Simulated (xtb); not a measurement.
**C4H12V (charge −1): frequency calculation (part 1 of 2)**

The run: frequency calculation of C4H12V, charge −1, multiplicity 3, SMILES [CH3][V-]([CH3])([CH3])[CH3]. Method and program: GFN2-xTB (xtb 6.7.1).

The geometry was optimised with GFN2-xTB.

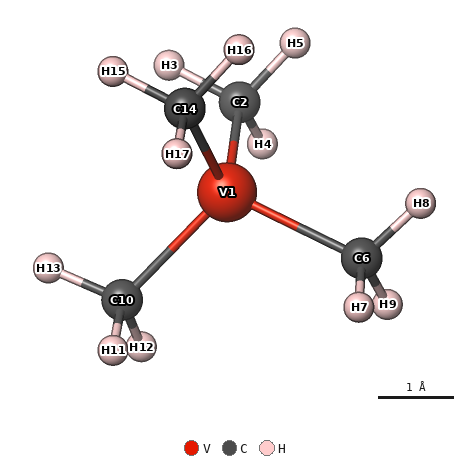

Fig. 1: The structure as given in the input (ball-and-stick view, seen at a tilt; atoms are numbered from 1 in the order of the input). Sticks mark near contacts.

Key numbers:

- outcome: converged
- electrons treated: 34
- total energy: −16.679313 hartree
- dispersion energy: −0.010113 hartree
- basis functions: 38
- zero-point energy: 0.132611 hartree
- wavenumbers, lowest and highest: 91 and 2856 cm⁻¹
- hardware: 1 thread of Intel Xeon @ 2.70GHz, 189 GiB of memory available, shared host
- wall time: 0.77 s
- peak memory: 0.071 GiB

Settings chosen away from the usual ones: method = gfn2-xtb; task = frequencies; x = {"hess_step": 0.002}; geo = {"prev": "A"}. The record of the run, not the program, notes: no spin polarisation: high-spin states lie too high.

The input (mol.xyz):
```
17
start
V      0.000541     0.000370    -0.000230
C     -0.001218    -0.015042     2.055208
H     -1.022467    -0.016050     2.469972
H      0.510807     0.864620     2.478312
H      0.506889    -0.903535     2.464363
C      1.939236     0.006621    -0.683400
H      1.992352     0.009757    -1.784391
H      2.502972    -0.877097    -0.342436
H      2.498912     0.891055    -0.337630
C     -0.970018     1.682184    -0.674740
H     -0.991674     1.736165    -1.775481
H     -0.489459     2.609461    -0.322295
H     -2.018166     1.720980    -0.335812
C     -0.967672    -1.673524    -0.697230
H     -2.013731    -1.721541    -0.353096
H     -0.481912    -2.604655    -0.362566
H     -0.995380    -1.709759    -1.798548
```

File .CHRG:
```
-1
```

File .UHF:
```
2
```

File xtb.inp:
```
$hess
   step=0.002
$end
```

Run as:
```bash
xtb mol.xyz --input xtb.inp --hess | tee run.log
```

Output:
```
* xtb version 6.7.1
   ID    Z sym.   atoms
    1   23 V      1
    2    6 C      2, 6, 10, 14
    3    1 H      3-5, 7-9, 11-13, 15-17

           -------------------------------------------------
          |                Calculation Setup                |
           -------------------------------------------------

          program call               : xtb mol.xyz --input xtb.inp --hess
          coordinate file            : mol.xyz
          omp threads                :                     1

           -------------------------------------------------
          |                 G F N 2 - x T B                 |
           -------------------------------------------------

      * Hamiltonian:
        H0-scaling (s, p, d)           1.850000    2.230000    2.230000
        zeta-weighting                 0.500000
      * Dispersion:
        s8                             2.700000
        a1                             0.520000
        a2                             5.000000
        s9                             5.000000
      * Repulsion:
        kExp                           1.500000    1.000000
        rExp                           1.000000
      * Coulomb:
        alpha                          2.000000
        third order                    shell-resolved
        anisotropic                    true
        a3                             3.000000
        a5                             4.000000
        cn-shift                       1.200000
        cn-exp                         4.000000
        max-rad                        5.000000

          ...................................................
          :                      SETUP                      :
          :.................................................:
          :  # basis functions                  38          :
          :  # atomic orbitals                  37          :
          :  # shells                           23          :
          :  # electrons                        34          :
          :  max. iterations                   250          :
          :  Hamiltonian                  GFN2-xTB          :
          :  restarted?                      false          :
          :  GBSA solvation                  false          :
          :  PC potential                    false          :
          :  electronic temp.          300.0000000     K    :
          :  accuracy                    1.0000000          :
          :  -> integral cutoff          0.2500000E+02      :
          :  -> integral neglect         0.1000000E-07      :
          :  -> SCF convergence          0.1000000E-05 Eh   :
          :  -> wf. convergence          0.1000000E-03 e    :
          :  Broyden damping             0.4000000          :
          :  net charge                         -1          :
          :  unpaired electrons                  2          :
          ...................................................

 iter      E             dE          RMSdq      gap      omega  full diag
   1    -10.2205436 -0.102205E+02  0.193E+01    4.65       0.0  T
   2    -10.3947512 -0.174208E+00  0.160E+01    0.00       1.0  T
   3    -15.8876439 -0.549289E+01  0.664E+00    1.08       1.0  T
   4    -16.6725807 -0.784937E+00  0.334E+00    1.34       1.0  T
   5    -16.8490966 -0.176516E+00  0.140E+00    1.51       1.0  T
   6    -16.8581194 -0.902282E-02  0.114E+00    1.75       1.0  T
   7    -16.8802524 -0.221329E-01  0.296E-01    1.67       1.0  T
   8    -16.8813425 -0.109018E-02  0.236E-01    1.62       1.0  T
   9    -16.8821600 -0.817473E-03  0.102E-01    1.63       1.0  T
  10    -16.8818671  0.292941E-03  0.158E-01    1.65       1.0  T
  11    -16.8823419 -0.474808E-03  0.155E-02    1.64       1.6  T
  12    -16.8823457 -0.384616E-05  0.330E-03    1.64       7.4  T
  13    -16.8823459 -0.151428E-06  0.176E-03    1.64      13.8  T
  14    -16.8823459 -0.599895E-07  0.296E-04    1.64      81.9  T
  15    -16.8823459 -0.168951E-08  0.608E-06    1.64    3992.0  T

   *** convergence criteria satisfied after 15 iterations ***

         #    Occupation            Energy/Eh            Energy/eV
      -------------------------------------------------------------
         1        2.0000           -0.4044460             -11.0055
       ...           ...                  ...                  ...
        12        2.0000           -0.2689112              -7.3174
        13        2.0000           -0.2246881              -6.1141
        14        2.0000           -0.1591097              -4.3296
        15        2.0000           -0.1591022              -4.3294
        16        2.0000           -0.1590983              -4.3293
        17        1.0000           -0.0837515              -2.2790
        18        1.0000           -0.0837453              -2.2788 (HOMO)
        19                         -0.0235527              -0.6409 (LUMO)
        20                         -0.0235232              -0.6401
        21                         -0.0234465              -0.6380
        22                          0.2714473               7.3865
        23                          0.3058491               8.3226
       ...                                ...                  ...
        37                          1.2090685              32.9004
      -------------------------------------------------------------
                  HL-Gap            0.0601926 Eh            1.6379 eV
             Fermi-level           -0.0876165 Eh           -2.3842 eV

 transition dipole moment (au) for excitation:          17          18
     X       Y       Z
   0.0000   0.0000  -0.0000  total (au/Debye):    0.000   0.000
 dE (eV)             :    0.000
 oscillator strength :  0.45382E-14

 SCC (total)                   0 d,  0 h,  0 min,  0.011 sec
 SCC setup                      ...        0 min,  0.000 sec (  1.008%)
 Dispersion                     ...        0 min,  0.000 sec (  0.808%)
 classical contributions        ...        0 min,  0.000 sec (  0.265%)
 integral evaluation            ...        0 min,  0.001 sec ( 11.573%)
 iterations                     ...        0 min,  0.005 sec ( 48.122%)
 molecular gradient             ...        0 min,  0.003 sec ( 26.296%)
 printout                       ...        0 min,  0.001 sec ( 11.829%)

         :::::::::::::::::::::::::::::::::::::::::::::::::::::
         ::                     SUMMARY                     ::
         :::::::::::::::::::::::::::::::::::::::::::::::::::::
         :: total energy             -16.679313351148 Eh    ::
         :: gradient norm              0.000031412729 Eh/a0 ::
         :: HOMO-LUMO gap              1.637923527679 eV    ::
         ::.................................................::
         :: SCC energy               -16.882275257049 Eh    ::
         :: -> isotropic ES            0.108810013444 Eh    ::
         :: -> anisotropic ES          0.024548446854 Eh    ::
         :: -> anisotropic XC          0.006742938822 Eh    ::
         :: -> dispersion             -0.010112506704 Eh    ::
         :: repulsion energy           0.202961905901 Eh    ::
         :: add. restraining           0.000000000000 Eh    ::
         :: total charge              -1.000000000000 e     ::
         :::::::::::::::::::::::::::::::::::::::::::::::::::::

           -------------------------------------------------
          |                Numerical Hessian                |
           -------------------------------------------------
step length          :   0.00200
SCC accuracy         :   0.30000
Hessian scale factor :   1.00000
frozen atoms in %    :   0.00000    0
RMS gradient         :   0.00003
estimated CPU  time      0.01 min

writing file <hessian>.

 projected vibrational frequencies (cm⁻¹)
eigval :       -0.00    -0.00     0.00     0.00     0.00     0.00
eigval :       91.33   108.66   108.83   108.94   109.65   109.71
eigval :      118.90   119.10   119.20   383.08   425.29   425.44
eigval :      425.51   494.21   494.24   494.38   543.31   543.46
eigval :      544.06   565.57   565.60  1254.04  1254.07  1254.14
eigval :     1278.56  1526.68  1526.78  1526.82  1528.84  1528.87
eigval :     1531.49  1531.53  1531.61  2817.41  2817.45  2817.51
eigval :     2831.15  2831.20  2835.10  2835.24  2835.35  2853.71
eigval :     2853.77  2853.88  2856.00
           -------------------------------------------------
          |                Property Printout                |
           -------------------------------------------------

    * Orbital Energies and Occupations

         #    Occupation            Energy/Eh            Energy/eV
      -------------------------------------------------------------
         1        2.0000           -0.4044460             -11.0055
       ...           ...                  ...                  ...
         6        2.0000           -0.2771951              -7.5429
         7        2.0000           -0.2771900              -7.5427
         8        2.0000           -0.2719522              -7.4002
         9        2.0000           -0.2719346              -7.3997
        10        2.0000           -0.2689197              -7.3177
        11        2.0000           -0.2689145              -7.3175
        12        2.0000           -0.2689113              -7.3174
        13        2.0000           -0.2246881              -6.1141
        14        2.0000           -0.1591097              -4.3296
        15        2.0000           -0.1591022              -4.3294
        16        2.0000           -0.1590983              -4.3293
        17        1.0000           -0.0837514              -2.2790
        18        1.0000           -0.0837452              -2.2788 (HOMO)
        19                         -0.0235527              -0.6409 (LUMO)
        20                         -0.0235232              -0.6401
        21                         -0.0234465              -0.6380
        22                          0.2714473               7.3865
        23                          0.3058491               8.3226
        24                          0.3058680               8.3231
        25                          0.3059102               8.3242
        26                          0.3761188              10.2347
        27                          0.3761208              10.2348
        28                          0.3761270              10.2349
        29                          0.3828391              10.4176
       ...                                ...                  ...
        37                          1.2090685              32.9004
      -------------------------------------------------------------
                  HL-Gap            0.0601926 Eh            1.6379 eV
             Fermi-level           -0.0876165 Eh           -2.3842 eV

     #   Z          covCN         q      C6AA      α(0)
     1  23 V        3.372     0.099   121.776    19.928
     2   6 C        3.610    -0.180    24.611     7.164
     3   1 H        0.923    -0.032     3.671     2.996
     4   1 H        0.923    -0.032     3.672     2.997
     5   1 H        0.923    -0.032     3.671     2.996
     6   6 C        3.610    -0.180    24.612     7.164
     7   1 H        0.923    -0.032     3.672     2.997
     8   1 H        0.923    -0.032     3.672     2.997
     9   1 H        0.923    -0.032     3.672     2.997
    10   6 C        3.610    -0.180    24.612     7.164
    11   1 H        0.923    -0.032     3.672     2.997
    12   1 H        0.923    -0.032     3.672     2.997
    13   1 H        0.923    -0.032     3.671     2.996
    14   6 C        3.610    -0.180    24.611     7.164
    15   1 H        0.923    -0.032     3.671     2.996
    16   1 H        0.923    -0.032     3.671     2.997
    17   1 H        0.923    -0.032     3.672     2.997

 Mol. C6AA /au·bohr⁶  :       2886.396600
 Mol. C8AA /au·bohr⁸  :      91066.707448
 Mol. α(0) /au        :         84.543199

Wiberg/Mayer (AO) data.
largest (>0.10) Wiberg bond orders for each atom

 ---------------------------------------------------------------------------
     #   Z sym  total        # sym  WBO       # sym  WBO       # sym  WBO
```
